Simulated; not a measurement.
Molecular dynamics, with input and output: C$_{2}$H$_{3}$BF$_{2}$Ge (part 1 of 3)

System: C$_{2}$H$_{3}$BF$_{2}$Ge.
Method: RKS PBE/def2-SVP.

It belongs to a series of runs on one base structure; here: dynamics from the highest image of the converged band. Figures and captions count atoms from 1; the log counts them from 0 in places.

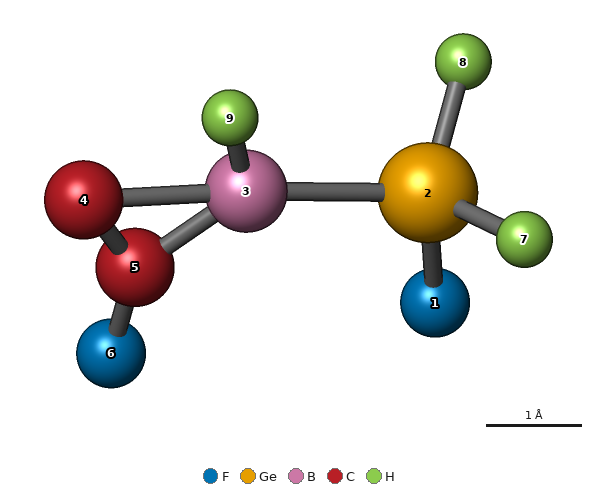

**Figure 1.** The starting structure (ball-and-stick view, seen at a tilt; atoms are numbered from 1 in the order of the input). Sticks mark near contacts.

**Input file**
```yaml
crystal:
  periodic: [false, false, false]
  atoms:
    - { symbol: F, position_ang: [-1.815641, -0.391589, 1.476491] }
    - { symbol: Ge, position_ang: [-0.493284, -1.199775, 0.631586] }
    - { symbol: B, position_ang: [0.55199, 0.195015, -0.460634] }
    - { symbol: C, position_ang: [1.370379, 1.52214, -1.363088] }
    - { symbol: C, position_ang: [0.297321, 1.655314, -0.565627] }
    - { symbol: F, position_ang: [-0.564564, 2.517258, -0.080351] }
    - { symbol: H, position_ang: [0.400108, -1.832103, 1.729512] }
    - { symbol: H, position_ang: [-1.151277, -2.255491, -0.293566] }
    - { symbol: H, position_ang: [1.49337, -0.257169, -1.091322] }
basis:
  gaussian: { orbitals: def2-SVP }
hamiltonian:
  xc: pbe
md:
  timestep: 0.5
  n_steps: 200
  ensemble: nve
  temperature: 100.0
  initial_velocities: maxwell_boltzmann
  seed: 12442
```

Launch command:
```bash
dft run input.yaml --threads 2 --pin off --max-ram 3072MiB --backend cpu --events-out ev --progress --plain --runs-dir out
```

**The program's output**
```
Engine: dft, x86_64-unknown-linux-gnu
Functional definition: PBE
  parameter kappa = 0.804
  parameter beta = 0.06672455060314922
  exchange = pbe_x(kappa = kappa, mu = beta*pi^2/3)
  correlation = pbe_c(beta = beta)
1291 factors; their error is unknown
mean field evaluation 1: about -64711.2685 eV, gradient 5.1e1 eV
mean field evaluation 2: about -64694.3120 eV, gradient 1.0e2 eV
mean field evaluation 4: about -64716.4585 eV, gradient 9.1e0 eV
mean field evaluation 8: about -64716.6959 eV, gradient 6.3e-2 eV
mean field evaluation 16: about -64716.6164 eV, gradient 7.0e-5 eV
mean field -64716.61638681 eV, -2378.2917857171 hartree, gradient 7.0e-5 eV, S^2 0.000000; 0 other end points of the search recorded, 0 dependent functions left out
the calculation of the forces begins
reference -64716.61641834 eV, -2378.2917868758 hartree; 35, 35 occupied and 82, 82 virtual orbitals, 1291 factors
md step     0: t =     0.00 fs  T =   100.0 K  F+E_penalty+E_count = -64716.61638681 eV  E_kin = 0.090482 eV  conserved = -64716.52590481 eV  (28 SCF iters)
these checks for a lower state are left out or cut short: starts, cluster_reference, orbital_swaps, neighbouring_geometries, increment
1291 factors; their error is unknown
mean field -64716.61526628 eV, -2378.2917445383 hartree, gradient 1.4e-5 eV, S^2 0.000000; 0 other end points of the search recorded, 0 dependent functions left out
the calculation of the forces begins
reference -64716.61529780 eV, -2378.2917456966 hartree; 35, 35 occupied and 82, 82 virtual orbitals, 1291 factors
md step     1: t =     0.50 fs  T =    98.8 K  F+E_penalty+E_count = -64716.61526628 eV  E_kin = 0.089366 eV  conserved = -64716.52590010 eV  (34 SCF iters)
[... from here on the SCF iterations and repeated set-up lines of each step are left out, up to the last step ...]
md step     2: t =     1.00 fs  T =    95.2 K  F+E_penalty+E_count = -64716.61200593 eV  E_kin = 0.086129 eV  conserved = -64716.52587688 eV  (33 SCF iters)
md step     3: t =     1.50 fs  T =    89.7 K  F+E_penalty+E_count = -64716.60699472 eV  E_kin = 0.081157 eV  conserved = -64716.52583758 eV  (33 SCF iters)
md step     4: t =     2.00 fs  T =    83.0 K  F+E_penalty+E_count = -64716.60087562 eV  E_kin = 0.075088 eV  conserved = -64716.52578750 eV  (33 SCF iters)
md step     5: t =     2.50 fs  T =    75.9 K  F+E_penalty+E_count = -64716.59445408 eV  E_kin = 0.068719 eV  conserved = -64716.52573493 eV  (33 SCF iters)
md step     6: t =     3.00 fs  T =    69.5 K  F+E_penalty+E_count = -64716.58856612 eV  E_kin = 0.062876 eV  conserved = -64716.52569019 eV  (33 SCF iters)
md step     7: t =     3.50 fs  T =    64.4 K  F+E_penalty+E_count = -64716.58392656 eV  E_kin = 0.058266 eV  conserved = -64716.52566087 eV  (33 SCF iters)
md step     8: t =     4.00 fs  T =    61.2 K  F+E_penalty+E_count = -64716.58099935 eV  E_kin = 0.055347 eV  conserved = -64716.52565276 eV  (33 SCF iters)
md step     9: t =     4.50 fs  T =    60.0 K  F+E_penalty+E_count = -64716.57991155 eV  E_kin = 0.054244 eV  conserved = -64716.52566709 eV  (33 SCF iters)
md step    10: t =     5.00 fs  T =    60.5 K  F+E_penalty+E_count = -64716.58043817 eV  E_kin = 0.054738 eV  conserved = -64716.52570004 eV  (33 SCF iters)
md step    11: t =     5.50 fs  T =    62.2 K  F+E_penalty+E_count = -64716.58206056 eV  E_kin = 0.056317 eV  conserved = -64716.52574398 eV  (34 SCF iters)
md step    12: t =     6.00 fs  T =    64.4 K  F+E_penalty+E_count = -64716.58408251 eV  E_kin = 0.058293 eV  conserved = -64716.52578989 eV  (34 SCF iters)
md step    13: t =     6.50 fs  T =    66.3 K  F+E_penalty+E_count = -64716.58577345 eV  E_kin = 0.059945 eV  conserved = -64716.52582877 eV  (34 SCF iters)
md step    14: t =     7.00 fs  T =    67.0 K  F+E_penalty+E_count = -64716.58650768 eV  E_kin = 0.060654 eV  conserved = -64716.52585399 eV  (34 SCF iters)
md step    15: t =     7.50 fs  T =    66.3 K  F+E_penalty+E_count = -64716.58587011 eV  E_kin = 0.060008 eV  conserved = -64716.52586208 eV  (33 SCF iters)
md step    16: t =     8.00 fs  T =    63.9 K  F+E_penalty+E_count = -64716.58371299 eV  E_kin = 0.057861 eV  conserved = -64716.52585239 eV  (30 SCF iters)
md step    17: t =     8.50 fs  T =    60.1 K  F+E_penalty+E_count = -64716.58016396 eV  E_kin = 0.054335 eV  conserved = -64716.52582876 eV  (33 SCF iters)
md step    18: t =     9.00 fs  T =    55.0 K  F+E_penalty+E_count = -64716.57558373 eV  E_kin = 0.049790 eV  conserved = -64716.52579406 eV  (33 SCF iters)
md step    19: t =     9.50 fs  T =    49.5 K  F+E_penalty+E_count = -64716.57050374 eV  E_kin = 0.044749 eV  conserved = -64716.52575467 eV  (34 SCF iters)
md step    20: t =    10.00 fs  T =    44.0 K  F+E_penalty+E_count = -64716.56553914 eV  E_kin = 0.039824 eV  conserved = -64716.52571547 eV  (33 SCF iters)
md step    21: t =    10.50 fs  T =    39.4 K  F+E_penalty+E_count = -64716.56130620 eV  E_kin = 0.035625 eV  conserved = -64716.52568128 eV  (33 SCF iters)
md step    22: t =    11.00 fs  T =    36.1 K  F+E_penalty+E_count = -64716.55834520 eV  E_kin = 0.032689 eV  conserved = -64716.52565590 eV  (33 SCF iters)
md step    23: t =    11.50 fs  T =    34.7 K  F+E_penalty+E_count = -64716.55705844 eV  E_kin = 0.031417 eV  conserved = -64716.52564180 eV  (25 SCF iters)
md step    24: t =    12.00 fs  T =    35.4 K  F+E_penalty+E_count = -64716.55766722 eV  E_kin = 0.032026 eV  conserved = -64716.52564080 eV  (25 SCF iters)
md step    25: t =    12.50 fs  T =    38.2 K  F+E_penalty+E_count = -64716.56018680 eV  E_kin = 0.034534 eV  conserved = -64716.52565286 eV  (25 SCF iters)
md step    26: t =    13.00 fs  T =    42.8 K  F+E_penalty+E_count = -64716.56442405 eV  E_kin = 0.038747 eV  conserved = -64716.52567703 eV  (34 SCF iters)
md step    27: t =    13.50 fs  T =    48.9 K  F+E_penalty+E_count = -64716.56999425 eV  E_kin = 0.044283 eV  conserved = -64716.52571098 eV  (34 SCF iters)
md step    28: t =    14.00 fs  T =    55.9 K  F+E_penalty+E_count = -64716.57635897 eV  E_kin = 0.050608 eV  conserved = -64716.52575121 eV  (33 SCF iters)
md step    29: t =    14.50 fs  T =    63.1 K  F+E_penalty+E_count = -64716.58288292 eV  E_kin = 0.057090 eV  conserved = -64716.52579322 eV  (33 SCF iters)
md step    30: t =    15.00 fs  T =    69.7 K  F+E_penalty+E_count = -64716.58890759 eV  E_kin = 0.063076 eV  conserved = -64716.52583207 eV  (33 SCF iters)
md step    31: t =    15.50 fs  T =    75.1 K  F+E_penalty+E_count = -64716.59383460 eV  E_kin = 0.067973 eV  conserved = -64716.52586169 eV  (33 SCF iters)
md step    32: t =    16.00 fs  T =    78.8 K  F+E_penalty+E_count = -64716.59721424 eV  E_kin = 0.071337 eV  conserved = -64716.52587695 eV  (32 SCF iters)
md step    33: t =    16.50 fs  T =    80.6 K  F+E_penalty+E_count = -64716.59882298 eV  E_kin = 0.072949 eV  conserved = -64716.52587438 eV  (32 SCF iters)
md step    34: t =    17.00 fs  T =    80.5 K  F+E_penalty+E_count = -64716.59871731 eV  E_kin = 0.072864 eV  conserved = -64716.52585353 eV  (33 SCF iters)
md step    35: t =    17.50 fs  T =    78.9 K  F+E_penalty+E_count = -64716.59724622 eV  E_kin = 0.071430 eV  conserved = -64716.52581613 eV  (30 SCF iters)
md step    36: t =    18.00 fs  T =    76.5 K  F+E_penalty+E_count = -64716.59501651 eV  E_kin = 0.069249 eV  conserved = -64716.52576770 eV  (33 SCF iters)
md step    37: t =    18.50 fs  T =    74.1 K  F+E_penalty+E_count = -64716.59280408 eV  E_kin = 0.067088 eV  conserved = -64716.52571648 eV  (33 SCF iters)
md step    38: t =    19.00 fs  T =    72.7 K  F+E_penalty+E_count = -64716.59142392 eV  E_kin = 0.065752 eV  conserved = -64716.52567182 eV  (33 SCF iters)
md step    39: t =    19.50 fs  T =    72.9 K  F+E_penalty+E_count = -64716.59158190 eV  E_kin = 0.065940 eV  conserved = -64716.52564177 eV  (33 SCF iters)
md step    40: t =    20.00 fs  T =    75.3 K  F+E_penalty+E_count = -64716.59374362 eV  E_kin = 0.068111 eV  conserved = -64716.52563312 eV  (33 SCF iters)
md step    41: t =    20.50 fs  T =    80.0 K  F+E_penalty+E_count = -64716.59804444 eV  E_kin = 0.072398 eV  conserved = -64716.52564627 eV  (32 SCF iters)
md step    42: t =    21.00 fs  T =    86.9 K  F+E_penalty+E_count = -64716.60427469 eV  E_kin = 0.078597 eV  conserved = -64716.52567734 eV  (33 SCF iters)
md step    43: t =    21.50 fs  T =    95.3 K  F+E_penalty+E_count = -64716.61193659 eV  E_kin = 0.086217 eV  conserved = -64716.52571967 eV  (32 SCF iters)
md step    44: t =    22.00 fs  T =   104.5 K  F+E_penalty+E_count = -64716.62035715 eV  E_kin = 0.094594 eV  conserved = -64716.52576363 eV  (33 SCF iters)
md step    45: t =    22.50 fs  T =   113.9 K  F+E_penalty+E_count = -64716.62883357 eV  E_kin = 0.103034 eV  conserved = -64716.52579998 eV  (32 SCF iters)
md step    46: t =    23.00 fs  T =   122.6 K  F+E_penalty+E_count = -64716.63677396 eV  E_kin = 0.110952 eV  conserved = -64716.52582245 eV  (32 SCF iters)
md step    47: t =    23.50 fs  T =   130.4 K  F+E_penalty+E_count = -64716.64380302 eV  E_kin = 0.117976 eV  conserved = -64716.52582734 eV  (34 SCF iters)
md step    48: t =    24.00 fs  T =   137.1 K  F+E_penalty+E_count = -64716.64982114 eV  E_kin = 0.124006 eV  conserved = -64716.52581502 eV  (33 SCF iters)
md step    49: t =    24.50 fs  T =   142.8 K  F+E_penalty+E_count = -64716.65500779 eV  E_kin = 0.129219 eV  conserved = -64716.52578853 eV  (34 SCF iters)
md step    50: t =    25.00 fs  T =   148.1 K  F+E_penalty+E_count = -64716.65977926 eV  E_kin = 0.134027 eV  conserved = -64716.52575215 eV  (33 SCF iters)
md step    51: t =    25.50 fs  T =   153.6 K  F+E_penalty+E_count = -64716.66471490 eV  E_kin = 0.139003 eV  conserved = -64716.52571225 eV  (34 SCF iters)
md step    52: t =    26.00 fs  T =   160.0 K  F+E_penalty+E_count = -64716.67046149 eV  E_kin = 0.144786 eV  conserved = -64716.52567539 eV  (34 SCF iters)
md step    53: t =    26.50 fs  T =   168.0 K  F+E_penalty+E_count = -64716.67763227 eV  E_kin = 0.151984 eV  conserved = -64716.52564789 eV  (34 SCF iters)
md step    54: t =    27.00 fs  T =   178.0 K  F+E_penalty+E_count = -64716.68670940 eV  E_kin = 0.161074 eV  conserved = -64716.52563562 eV  (31 SCF iters)
md step    55: t =    27.50 fs  T =   190.4 K  F+E_penalty+E_count = -64716.69795613 eV  E_kin = 0.172313 eV  conserved = -64716.52564325 eV  (34 SCF iters)
md step    56: t =    28.00 fs  T =   205.2 K  F+E_penalty+E_count = -64716.71134605 eV  E_kin = 0.185672 eV  conserved = -64716.52567400 eV  (33 SCF iters)
md step    57: t =    28.50 fs  T =   221.9 K  F+E_penalty+E_count = -64716.72651613 eV  E_kin = 0.200787 eV  conserved = -64716.52572937 eV  (34 SCF iters)
md step    58: t =    29.00 fs  T =   239.8 K  F+E_penalty+E_count = -64716.74275334 eV  E_kin = 0.216946 eV  conserved = -64716.52580720 eV  (34 SCF iters)
md step    59: t =    29.50 fs  T =   257.7 K  F+E_penalty+E_count = -64716.75903351 eV  E_kin = 0.233133 eV  conserved = -64716.52590076 eV  (33 SCF iters)
md step    60: t =    30.00 fs  T =   274.2 K  F+E_penalty+E_count = -64716.77413127 eV  E_kin = 0.248134 eV  conserved = -64716.52599702 eV  (33 SCF iters)
md step    61: t =    30.50 fs  T =   288.2 K  F+E_penalty+E_count = -64716.78682121 eV  E_kin = 0.260745 eV  conserved = -64716.52607596 eV  (34 SCF iters)
md step    62: t =    31.00 fs  T =   298.5 K  F+E_penalty+E_count = -64716.79617358 eV  E_kin = 0.270060 eV  conserved = -64716.52611312 eV  (35 SCF iters)
md step    63: t =    31.50 fs  T =   304.8 K  F+E_penalty+E_count = -64716.80190375 eV  E_kin = 0.275817 eV  conserved = -64716.52608627 eV  (33 SCF iters)
md step    64: t =    32.00 fs  T =   308.0 K  F+E_penalty+E_count = -64716.80466906 eV  E_kin = 0.278681 eV  conserved = -64716.52598792 eV  (33 SCF iters)
md step    65: t =    32.50 fs  T =   309.8 K  F+E_penalty+E_count = -64716.80614058 eV  E_kin = 0.280304 eV  conserved = -64716.52583664 eV  (34 SCF iters)
md step    66: t =    33.00 fs  T =   312.8 K  F+E_penalty+E_count = -64716.80868710 eV  E_kin = 0.283007 eV  conserved = -64716.52568013 eV  (34 SCF iters)
md step    67: t =    33.50 fs  T =   319.5 K  F+E_penalty+E_count = -64716.81464562 eV  E_kin = 0.289064 eV  conserved = -64716.52558135 eV  (34 SCF iters)
md step    68: t =    34.00 fs  T =   331.4 K  F+E_penalty+E_count = -64716.82541184 eV  E_kin = 0.299824 eV  conserved = -64716.52558764 eV  (34 SCF iters)
md step    69: t =    34.50 fs  T =   348.2 K  F+E_penalty+E_count = -64716.84079778 eV  E_kin = 0.315100 eV  conserved = -64716.52569789 eV  (33 SCF iters)
md step    70: t =    35.00 fs  T =   368.3 K  F+E_penalty+E_count = -64716.85907148 eV  E_kin = 0.333206 eV  conserved = -64716.52586522 eV  (34 SCF iters)
md step    71: t =    35.50 fs  T =   388.7 K  F+E_penalty+E_count = -64716.87769778 eV  E_kin = 0.351679 eV  conserved = -64716.52601840 eV  (34 SCF iters)
md step    72: t =    36.00 fs  T =   407.1 K  F+E_penalty+E_count = -64716.89441945 eV  E_kin = 0.368321 eV  conserved = -64716.52609882 eV  (35 SCF iters)
md step    73: t =    36.50 fs  T =   422.3 K  F+E_penalty+E_count = -64716.90814504 eV  E_kin = 0.382062 eV  conserved = -64716.52608273 eV  (32 SCF iters)
md step    74: t =    37.00 fs  T =   434.7 K  F+E_penalty+E_count = -64716.91930784 eV  E_kin = 0.393325 eV  conserved = -64716.52598300 eV  (35 SCF iters)
md step    75: t =    37.50 fs  T =   446.3 K  F+E_penalty+E_count = -64716.92967570 eV  E_kin = 0.403843 eV  conserved = -64716.52583266 eV  (34 SCF iters)
md step    76: t =    38.00 fs  T =   459.9 K  F+E_penalty+E_count = -64716.94182340 eV  E_kin = 0.416152 eV  conserved = -64716.52567130 eV  (35 SCF iters)
md step    77: t =    38.50 fs  T =   478.5 K  F+E_penalty+E_count = -64716.95850087 eV  E_kin = 0.432968 eV  conserved = -64716.52553297 eV  (35 SCF iters)
md step    78: t =    39.00 fs  T =   504.7 K  F+E_penalty+E_count = -64716.98206923 eV  E_kin = 0.456626 eV  conserved = -64716.52544344 eV  (34 SCF iters)
md step    79: t =    39.50 fs  T =   540.1 K  F+E_penalty+E_count = -64717.01406974 eV  E_kin = 0.488652 eV  conserved = -64716.52541727 eV  (33 SCF iters)
md step    80: t =    40.00 fs  T =   585.2 K  F+E_penalty+E_count = -64717.05496111 eV  E_kin = 0.529501 eV  conserved = -64716.52545983 eV  (33 SCF iters)
md step    81: t =    40.50 fs  T =   639.3 K  F+E_penalty+E_count = -64717.10404483 eV  E_kin = 0.578486 eV  conserved = -64716.52555893 eV  (33 SCF iters)
md step    82: t =    41.00 fs  T =   700.7 K  F+E_penalty+E_count = -64717.15965660 eV  E_kin = 0.633977 eV  conserved = -64716.52567927 eV  (33 SCF iters)
md step    83: t =    41.50 fs  T =   766.9 K  F+E_penalty+E_count = -64717.21970158 eV  E_kin = 0.693938 eV  conserved = -64716.52576380 eV  (33 SCF iters)
md step    84: t =    42.00 fs  T =   836.4 K  F+E_penalty+E_count = -64717.28253436 eV  E_kin = 0.756791 eV  conserved = -64716.52574336 eV  (33 SCF iters)
md step    85: t =    42.50 fs  T =   908.9 K  F+E_penalty+E_count = -64717.34799509 eV  E_kin = 0.822423 eV  conserved = -64716.52557180 eV  (33 SCF iters)
md step    86: t =    43.00 fs  T =   986.7 K  F+E_penalty+E_count = -64717.41809053 eV  E_kin = 0.892813 eV  conserved = -64716.52527757 eV  (33 SCF iters)
md step    87: t =    43.50 fs  T =  1073.8 K  F+E_penalty+E_count = -64717.49661975 eV  E_kin = 0.971628 eV  conserved = -64716.52499129 eV  (33 SCF iters)
md step    88: t =    44.00 fs  T =  1174.3 K  F+E_penalty+E_count = -64717.58740246 eV  E_kin = 1.062499 eV  conserved = -64716.52490385 eV  (32 SCF iters)
md step    89: t =    44.50 fs  T =  1289.3 K  F+E_penalty+E_count = -64717.69174522 eV  E_kin = 1.166594 eV  conserved = -64716.52515145 eV  (32 SCF iters)
```

Timing: the PBE/def2-SVP dynamics run behind this (9 atoms in its input) needed 5.7 min (wall time) on 2 threads of AMD EPYC 7B13 (Zen 3), with a peak memory of 0.18 GiB. The host was shared, so the time is rough. The program was a development build.
